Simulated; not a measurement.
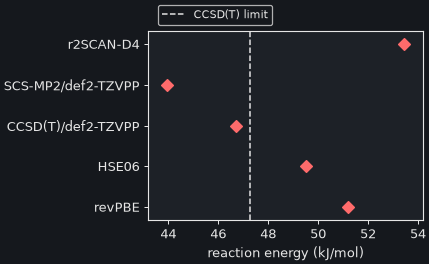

Electronic reaction energy of CH₅AlBrN ([NH2][AlH][CH2]Br) + CH₆Si (C[SiH3]) → C₂H₇BrSi ([SiH3]CCBr) + AlNH₄ ([NH2][AlH2]) (SMILES in brackets) at several levels (functionals in def2-TZVPP unless a basis is named), isolated molecules at PBE0-D4 triple-zeta geometries, minima by their frequencies, no zero-point or thermal terms. The line is frozen-core CCSD(T) at the basis limit (MP2 extrapolated from triple and quadruple zeta, plus CCSD(T) less MP2 in a smaller set). No dispersion term is added to HSE06 and revPBE. The distance of SCS-MP2/def2-TZVPP and CCSD(T)/def2-TZVPP to the limit includes basis error.

Question: Which level comes closest to the line (CCSD(T) limit), and which misses most?

Answer: Closest CCSD(T)/def2-TZVPP (46.7 kJ/mol), against 47.3 kJ/mol; farthest r2SCAN-D4 (53.4 kJ/mol).

Question: Give the values.

Answer:
| level | kJ/mol | less CCSD(T) limit |
| --- | --- | --- |
| r2SCAN-D4 | 53.4 | 6.2 |
| SCS-MP2/def2-TZVPP | 44.0 | −3.3 |
| CCSD(T)/def2-TZVPP | 46.7 | −0.5 |
| HSE06 | 49.5 | 2.2 |
| revPBE | 51.2 | 3.9 |
| CCSD(T) limit | 47.3 | 0.0 |

Note: no scalar relativity up to krypton; outer-core shells are correlated without core-valence functions, which makes the correlated values less sure; one conformer of each flexible molecule.
